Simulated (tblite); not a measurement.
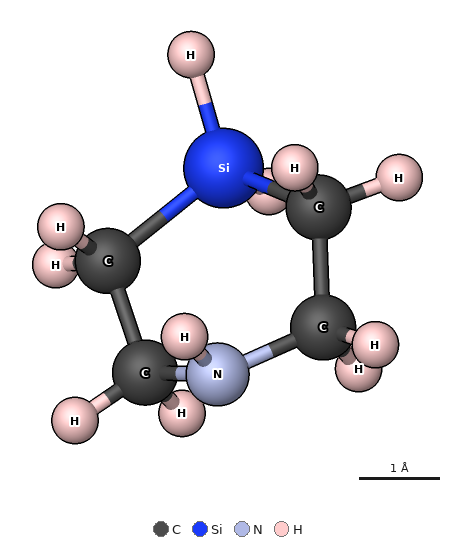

Figure 1. The input geometry (ball-and-stick view, seen at a tilt). Bond lengths as drawn: C–C 1.52 Å, C–H 1.09 to 1.11 Å, C–N 1.47 to 1.48 Å, C–Si 1.88 to 1.90 Å, H–N 1.01 Å and H–Si 1.48 to 1.49 Å.

# C$_{4}$H$_{11}$NSi: geometry relaxation

- system: C$_{4}$H$_{11}$NSi, SMILES C1C[SiH2]CCN1
- method: GFN2-xTB geometry optimisation, gas phase (tblite 0.8.0)

The input:
```
{"job": {"xc": "GFN2-xTB", "basis": "xTB", "kind": "relax"}, "charge": 0, "multiplicity": 1}
C      1.220600     0.967700    -0.249600
C      1.433300    -0.540400    -0.220000
Si     0.082400    -1.444000     0.726200
C     -1.457800    -0.512200     0.125600
C     -1.221300     0.990000     0.048000
N     -0.090700     1.353500    -0.819800
H      1.998400     1.425800    -0.869100
H      1.330300     1.413100     0.756000
H      2.411900    -0.766800     0.252900
H      1.469900    -0.934400    -1.230700
H      0.016700    -2.886600     0.377400
H      0.245100    -1.266100     2.189100
H     -2.299100    -0.721300     0.820900
H     -1.734800    -0.906000    -0.855600
H     -1.090300     1.438100     1.040500
H     -2.123400     1.459700    -0.363300
H     -0.198200     0.941800    -1.738400
```

The first line tells a small driver script what to run in tblite; the rest is the geometry in Å.

Launch command:
```bash
OMP_NUM_THREADS=1 python <driver script> task.json out
```

Log:
```
step      E/eV     max force
  0    -511.82301    1.329
  1    -511.88235    0.596
  2    -511.89961    0.355
  3    -511.91728    0.235
  4    -511.92364    0.167
  5    -511.92880    0.166
  6    -511.93217    0.132
  7    -511.93466    0.095
  8    -511.93575    0.068
  9    -511.93631    0.063
 10    -511.93679    0.059
 11    -511.93726    0.065
 12    -511.93765    0.056
 13    -511.93792    0.031
 14    -511.93811    0.032
 15    -511.93828    0.033
 16    -511.93844    0.037
 17    -511.93858    0.034
 18    -511.93871    0.025
 19    -511.93884    0.027
 20    -511.93896    0.027
 21    -511.93907    0.022
 22    -511.93914    0.016
 23    -511.93918    0.015
 24    -511.93921    0.014
 25    -511.93924    0.011
 26    -511.93925    0.009
 27    -511.93926    0.008
 28    -511.93927    0.007
 29    -511.93927    0.007
 30    -511.93928    0.008
 31    -511.93929    0.007
 32    -511.93930    0.006
 33    -511.93930    0.005
 34    -511.93931    0.005
 35    -511.93931    0.005
 36    -511.93932    0.004
 37    -511.93932    0.005
 38    -511.93932    0.004
 39    -511.93933    0.005
 40    -511.93933    0.004
 41    -511.93933    0.005
 42    -511.93933    0.006
 43    -511.93934    0.007
 44    -511.93934    0.007
 45    -511.93935    0.008
 46    -511.93936    0.012
 47    -511.93937    0.013
 48    -511.93938    0.008
 49    -511.93938    0.003
 50    -511.93938    0.003
 51    -511.93938    0.004
 52    -511.93939    0.004
 53    -511.93939    0.005
 54    -511.93939    0.004
 55    -511.93939    0.002
```

Trajectory as extended XYZ (Å, eV, eV/Å), 12 frames, from step=0 to step=55:
```
17
Properties=species:S:1:pos:R:3:forces:R:3 step=0 energy=-511.82301
C     1.2206    0.9677   -0.2496   -0.5740   0.3360  -0.3550
C     1.4333   -0.5404   -0.2200    0.9020  -0.3630   0.5840
Si    0.0824   -1.4440    0.7262   -0.2800  -0.2710   0.4320
C    -1.4578   -0.5122    0.1256   -0.4790  -0.6090   0.7480
C    -1.2213    0.9900    0.0480    0.1020   0.2260  -0.6660
N    -0.0907    1.3535   -0.8198    0.4020   0.2030   1.2500
H     1.9984    1.4258   -0.8691   -0.0890   0.0780  -0.1140
H     1.3303    1.4131    0.7560   -0.3080  -0.2440  -0.3270
H     2.4119   -0.7668    0.2529   -0.3430   0.1860  -0.3750
H     1.4699   -0.9344   -1.2307    0.1260   0.0800  -0.2440
H     0.0167   -2.8866    0.3774    0.0340   0.3160   0.0790
H     0.2451   -1.2661    2.1891   -0.0050  -0.0520  -0.2430
H    -2.2991   -0.7213    0.8209    0.2940   0.1660  -0.5040
H    -1.7348   -0.9060   -0.8556   -0.1440   0.1820   0.0300
H    -1.0903    1.4381    1.0405    0.3110  -0.1990  -0.1500
H    -2.1234    1.4597   -0.3633    0.0900   0.0920  -0.1670
H    -0.1982    0.9418   -1.7384   -0.0400  -0.1290   0.0220
17
Properties=species:S:1:pos:R:3:forces:R:3 step=5 energy=-511.92880
C     1.2098    0.9600   -0.2585   -0.0370   0.0480   0.0440
C     1.4518   -0.5563   -0.2067    0.1140   0.0210  -0.0260
Si    0.0750   -1.4494    0.7449    0.0240   0.0660  -0.0260
C    -1.4687   -0.5285    0.1434   -0.1160   0.0010  -0.0010
C    -1.2195    0.9825    0.0344    0.0300   0.0460   0.0200
N    -0.0824    1.3591   -0.7816    0.0150  -0.0660  -0.0290
H     1.9762    1.4338   -0.8845   -0.0720  -0.0190  -0.0130
H     1.2974    1.3928    0.7395    0.0040  -0.0280   0.1240
H     2.4294   -0.7523    0.2344    0.0200   0.0430  -0.0420
H     1.4879   -0.9236   -1.2341    0.0440  -0.0460  -0.0320
H     0.0193   -2.8683    0.3856    0.0010  -0.0420   0.0180
H     0.2466   -1.2709    2.1871    0.0140   0.0000   0.0800
H    -2.3170   -0.7098    0.8020   -0.0600   0.0430  -0.0120
H    -1.7527   -0.8929   -0.8450   -0.0550  -0.0450  -0.0450
H    -1.0581    1.4133    1.0237    0.0190  -0.0210   0.1270
H    -2.1061    1.4693   -0.3914    0.0840  -0.0080  -0.0250
H    -0.1959    0.9530   -1.7033   -0.0270   0.0070  -0.1640
17
Properties=species:S:1:pos:R:3:forces:R:3 step=10 energy=-511.93679
C     1.2071    0.9597   -0.2550    0.0290  -0.0490  -0.0140
C     1.4620   -0.5562   -0.2098   -0.0190  -0.0100  -0.0070
Si    0.0757   -1.4428    0.7459    0.0110   0.0220  -0.0320
C    -1.4801   -0.5303    0.1429    0.0070   0.0210  -0.0160
C    -1.2160    0.9812    0.0368   -0.0280  -0.0350  -0.0020
N    -0.0822    1.3491   -0.7836   -0.0110   0.0180  -0.0010
H     1.9640    1.4368   -0.8867    0.0270   0.0320   0.0310
H     1.2912    1.3825    0.7512   -0.0060  -0.0220  -0.0240
H     2.4428   -0.7425    0.2266    0.0070   0.0110   0.0030
H     1.5001   -0.9275   -1.2377    0.0150   0.0000   0.0210
H     0.0205   -2.8660    0.3925    0.0030   0.0000   0.0200
H     0.2487   -1.2714    2.1935    0.0020   0.0150  -0.0080
H    -2.3333   -0.7003    0.7985   -0.0120   0.0090   0.0070
H    -1.7660   -0.8965   -0.8466   -0.0150  -0.0090   0.0140
H    -1.0504    1.4026    1.0339   -0.0050  -0.0280  -0.0360
H    -2.0926    1.4747   -0.3976   -0.0080   0.0220   0.0430
H    -0.1983    0.9591   -1.7149    0.0040   0.0030   0.0030
17
Properties=species:S:1:pos:R:3:forces:R:3 step=15 energy=-511.93828
C     1.2081    0.9560   -0.2578   -0.0130   0.0260   0.0050
C     1.4653   -0.5576   -0.2127    0.0000   0.0010  -0.0060
Si    0.0758   -1.4385    0.7417   -0.0140  -0.0210   0.0140
C    -1.4848   -0.5306    0.1403    0.0050  -0.0160  -0.0020
C    -1.2176    0.9783    0.0343    0.0110   0.0140   0.0010
N    -0.0824    1.3475   -0.7854    0.0000   0.0030  -0.0060
H     1.9680    1.4441   -0.8783    0.0010  -0.0060  -0.0040
H     1.2882    1.3729    0.7502   -0.0140  -0.0010   0.0190
H     2.4464   -0.7378    0.2262   -0.0060  -0.0100   0.0130
H     1.5080   -0.9317   -1.2379    0.0110  -0.0090  -0.0230
H     0.0218   -2.8649    0.4003    0.0010   0.0060   0.0070
H     0.2496   -1.2657    2.1902   -0.0010   0.0240  -0.0230
H    -2.3377   -0.6953    0.7989    0.0180  -0.0060   0.0030
H    -1.7749   -0.9013   -0.8457   -0.0130  -0.0020  -0.0070
H    -1.0488    1.3928    1.0321    0.0230   0.0000   0.0180
H    -2.0937    1.4821   -0.3881   -0.0090  -0.0010  -0.0090
H    -0.1985    0.9616   -1.7183    0.0010  -0.0010   0.0010
17
Properties=species:S:1:pos:R:3:forces:R:3 step=20 energy=-511.93896
C     1.2067    0.9568   -0.2575   -0.0010  -0.0190   0.0010
C     1.4652   -0.5586   -0.2166    0.0020   0.0050   0.0020
Si    0.0745   -1.4390    0.7380    0.0110   0.0120  -0.0210
C    -1.4854   -0.5318    0.1368   -0.0060   0.0090   0.0010
C    -1.2168    0.9785    0.0340    0.0070  -0.0090  -0.0020
N    -0.0829    1.3494   -0.7871    0.0060  -0.0140   0.0050
H     1.9698    1.4462   -0.8737   -0.0160  -0.0030   0.0110
H     1.2813    1.3677    0.7542    0.0000  -0.0030  -0.0140
H     2.4432   -0.7389    0.2299   -0.0110  -0.0010  -0.0030
H     1.5158   -0.9345   -1.2420   -0.0020   0.0210   0.0120
H     0.0227   -2.8660    0.4065   -0.0020  -0.0200   0.0000
H     0.2498   -1.2525    2.1832    0.0000   0.0170   0.0070
H    -2.3336   -0.6956    0.8011   -0.0010  -0.0050   0.0050
H    -1.7833   -0.9034   -0.8468    0.0030   0.0150  -0.0010
H    -1.0406    1.3872    1.0339   -0.0070   0.0000  -0.0120
H    -2.0951    1.4842   -0.3841    0.0200  -0.0070   0.0100
H    -0.1982    0.9622   -1.7196   -0.0020   0.0020  -0.0030
17
Properties=species:S:1:pos:R:3:forces:R:3 step=25 energy=-511.93924
C     1.2058    0.9550   -0.2570    0.0060   0.0000   0.0010
C     1.4654   -0.5590   -0.2177   -0.0010  -0.0070   0.0010
Si    0.0745   -1.4395    0.7348   -0.0030  -0.0060   0.0030
C    -1.4862   -0.5323    0.1359    0.0020  -0.0030   0.0010
C    -1.2153    0.9770    0.0341   -0.0080  -0.0030   0.0050
N    -0.0826    1.3473   -0.7875   -0.0050   0.0020   0.0000
H     1.9683    1.4466   -0.8707    0.0090   0.0030  -0.0050
H     1.2782    1.3651    0.7546    0.0010   0.0020   0.0070
H     2.4415   -0.7399    0.2316    0.0090  -0.0020  -0.0020
H     1.5187   -0.9314   -1.2434   -0.0010   0.0030  -0.0050
H     0.0229   -2.8689    0.4095    0.0000   0.0020   0.0030
H     0.2497   -1.2430    2.1797   -0.0010   0.0050  -0.0050
H    -2.3322   -0.6967    0.8030   -0.0040  -0.0010  -0.0030
H    -1.7864   -0.9006   -0.8481    0.0000   0.0040   0.0000
H    -1.0381    1.3852    1.0336    0.0000   0.0020   0.0040
H    -2.0928    1.4843   -0.3815   -0.0050   0.0030  -0.0040
H    -0.1984    0.9627   -1.7208    0.0000  -0.0040  -0.0010
17
Properties=species:S:1:pos:R:3:forces:R:3 step=30 energy=-511.93928
C     1.2064    0.9548   -0.2565   -0.0040   0.0030   0.0000
C     1.4660   -0.5596   -0.2179    0.0030   0.0050  -0.0020
Si    0.0744   -1.4399    0.7341    0.0000   0.0030   0.0010
C    -1.4866   -0.5325    0.1359   -0.0030  -0.0010  -0.0010
C    -1.2160    0.9768    0.0348    0.0060   0.0040  -0.0030
N    -0.0827    1.3466   -0.7870    0.0040   0.0000   0.0010
H     1.9692    1.4468   -0.8705   -0.0060  -0.0030   0.0050
H     1.2783    1.3649    0.7554    0.0030  -0.0020  -0.0030
H     2.4427   -0.7407    0.2307   -0.0010  -0.0020  -0.0030
H     1.5191   -0.9300   -1.2444   -0.0010  -0.0020  -0.0020
H     0.0229   -2.8697    0.4110    0.0000   0.0010   0.0020
H     0.2494   -1.2396    2.1782    0.0000   0.0020   0.0000
H    -2.3330   -0.6976    0.8023   -0.0010  -0.0020   0.0000
H    -1.7870   -0.8993   -0.8484    0.0010  -0.0020  -0.0040
H    -1.0382    1.3851    1.0342   -0.0040   0.0000   0.0010
H    -2.0933    1.4844   -0.3814    0.0020  -0.0020   0.0020
H    -0.1984    0.9616   -1.7204    0.0000  -0.0030   0.0060
17
Properties=species:S:1:pos:R:3:forces:R:3 step=35 energy=-511.93931
C     1.2065    0.9547   -0.2559    0.0030  -0.0020   0.0000
C     1.4664   -0.5595   -0.2187   -0.0030  -0.0020   0.0000
Si    0.0745   -1.4392    0.7337    0.0010   0.0010   0.0000
C    -1.4870   -0.5327    0.1353    0.0020   0.0010  -0.0010
C    -1.2159    0.9768    0.0352   -0.0040  -0.0020   0.0020
N    -0.0825    1.3466   -0.7862   -0.0020  -0.0010   0.0010
H     1.9690    1.4466   -0.8697    0.0020   0.0040  -0.0030
H     1.2794    1.3646    0.7558    0.0000  -0.0020   0.0020
H     2.4433   -0.7417    0.2289   -0.0020   0.0010   0.0000
H     1.5189   -0.9296   -1.2455   -0.0040   0.0010   0.0000
H     0.0230   -2.8693    0.4128    0.0000   0.0000   0.0010
H     0.2491   -1.2367    2.1775    0.0010   0.0010   0.0030
H    -2.3338   -0.6986    0.8013    0.0020   0.0010  -0.0020
H    -1.7870   -0.8990   -0.8495    0.0030   0.0010   0.0000
H    -1.0394    1.3851    1.0349    0.0010  -0.0030   0.0010
H    -2.0932    1.4843   -0.3811    0.0000   0.0020  -0.0020
H    -0.1982    0.9597   -1.7187    0.0010   0.0010  -0.0010
17
Properties=species:S:1:pos:R:3:forces:R:3 step=40 energy=-511.93933
C     1.2069    0.9545   -0.2556   -0.0020   0.0010   0.0000
C     1.4661   -0.5598   -0.2195    0.0000   0.0010   0.0010
Si    0.0746   -1.4385    0.7341    0.0000  -0.0010   0.0020
C    -1.4868   -0.5328    0.1345    0.0000  -0.0010   0.0010
C    -1.2163    0.9766    0.0356    0.0020   0.0010  -0.0010
N    -0.0824    1.3464   -0.7854    0.0000   0.0040  -0.0020
H     1.9688    1.4475   -0.8697   -0.0010  -0.0020   0.0020
H     1.2801    1.3634    0.7566   -0.0010   0.0000   0.0000
H     2.4431   -0.7424    0.2276    0.0010  -0.0020  -0.0020
H     1.5174   -0.9293   -1.2465   -0.0020  -0.0010   0.0010
H     0.0231   -2.8690    0.4144    0.0000   0.0000   0.0020
H     0.2492   -1.2344    2.1779    0.0000   0.0010  -0.0010
H    -2.3337   -0.6992    0.8001   -0.0020  -0.0020  -0.0010
H    -1.7859   -0.8987   -0.8506    0.0020   0.0000   0.0000
H    -1.0401    1.3841    1.0356    0.0010   0.0000   0.0000
H    -2.0930    1.4848   -0.3813    0.0000  -0.0010   0.0010
H    -0.1979    0.9589   -1.7177    0.0000   0.0030  -0.0020
17
Properties=species:S:1:pos:R:3:forces:R:3 step=45 energy=-511.93935
C     1.2067    0.9545   -0.2552    0.0020  -0.0030   0.0010
C     1.4653   -0.5600   -0.2201    0.0000  -0.0020  -0.0020
Si    0.0748   -1.4381    0.7353   -0.0010   0.0010  -0.0010
C    -1.4863   -0.5331    0.1340   -0.0010  -0.0010  -0.0030
C    -1.2160    0.9766    0.0356   -0.0020  -0.0030   0.0020
N    -0.0823    1.3475   -0.7852    0.0000  -0.0060   0.0050
H     1.9688    1.4477   -0.8686    0.0030  -0.0010   0.0000
H     1.2802    1.3617    0.7576   -0.0030   0.0040  -0.0010
H     2.4432   -0.7441    0.2246   -0.0010   0.0030  -0.0020
H     1.5140   -0.9292   -1.2473    0.0000  -0.0010  -0.0020
H     0.0236   -2.8689    0.4176    0.0000  -0.0010   0.0020
H     0.2496   -1.2309    2.1784    0.0000   0.0000   0.0030
H    -2.3346   -0.7006    0.7975    0.0020   0.0030  -0.0010
H    -1.7831   -0.8989   -0.8518    0.0000  -0.0020  -0.0040
H    -1.0402    1.3826    1.0362    0.0020   0.0050  -0.0010
H    -2.0928    1.4849   -0.3808   -0.0010  -0.0010   0.0010
H    -0.1978    0.9603   -1.7177    0.0000   0.0050   0.0010
17
Properties=species:S:1:pos:R:3:forces:R:3 step=50 energy=-511.93938
C     1.2067    0.9539   -0.2544    0.0000   0.0000   0.0000
C     1.4640   -0.5608   -0.2215    0.0000   0.0000   0.0000
Si    0.0749   -1.4375    0.7373    0.0010  -0.0010   0.0000
C    -1.4857   -0.5339    0.1325    0.0010   0.0000   0.0000
C    -1.2160    0.9760    0.0361    0.0000   0.0000  -0.0010
N    -0.0820    1.3481   -0.7837    0.0000   0.0020   0.0000
H     1.9696    1.4474   -0.8666    0.0000  -0.0010  -0.0010
H     1.2795    1.3605    0.7588    0.0020  -0.0010   0.0000
H     2.4432   -0.7461    0.2196    0.0000   0.0010   0.0010
H     1.5086   -0.9292   -1.2492    0.0010   0.0010  -0.0010
H     0.0245   -2.8691    0.4233    0.0000  -0.0010   0.0030
H     0.2504   -1.2258    2.1797   -0.0010  -0.0010   0.0000
H    -2.3359   -0.7021    0.7933    0.0010   0.0000   0.0000
H    -1.7788   -0.8995   -0.8546   -0.0010   0.0020   0.0000
H    -1.0399    1.3818    1.0368   -0.0020  -0.0010   0.0000
H    -2.0929    1.4844   -0.3798    0.0000  -0.0010   0.0000
H    -0.1974    0.9641   -1.7175    0.0000   0.0010   0.0000
17
Properties=species:S:1:pos:R:3:forces:R:3 step=55 energy=-511.93939
C     1.2067    0.9537   -0.2543    0.0000   0.0000   0.0000
C     1.4637   -0.5611   -0.2221    0.0000   0.0000   0.0010
Si    0.0752   -1.4376    0.7377   -0.0020   0.0000  -0.0010
C    -1.4851   -0.5341    0.1319   -0.0010   0.0010   0.0000
C    -1.2159    0.9759    0.0361   -0.0010   0.0000   0.0010
N    -0.0819    1.3490   -0.7832   -0.0010   0.0000   0.0010
H     1.9697    1.4468   -0.8666    0.0000   0.0020  -0.0010
H     1.2800    1.3597    0.7591    0.0010   0.0000   0.0000
H     2.4432   -0.7463    0.2184    0.0000  -0.0010   0.0000
H     1.5076   -0.9289   -1.2501    0.0010  -0.0010   0.0010
H     0.0246   -2.8698    0.4263    0.0000  -0.0010   0.0010
H     0.2503   -1.2251    2.1801    0.0000   0.0000  -0.0010
H    -2.3357   -0.7023    0.7922    0.0010  -0.0010   0.0010
H    -1.7781   -0.8991   -0.8554    0.0010  -0.0010   0.0000
H    -1.0407    1.3812    1.0371    0.0000   0.0000   0.0000
H    -2.0932    1.4838   -0.3797    0.0010   0.0000  -0.0010
H    -0.1974    0.9660   -1.7174    0.0000   0.0010   0.0000
```

Results in brief:

| quantity | value |
| --- | --- |
| outcome | converged |
| total energy | −511.9394 eV |
| hardware | 1 CPU thread, shared host |
| peak memory | 0.18 GiB |

Run time: the GFN2-xTB geometry optimisation behind this (17 atoms in its input) needed 0.25 s of wall time on one thread of Intel Xeon Platinum 8581C. The machine was shared, so the time is rough.
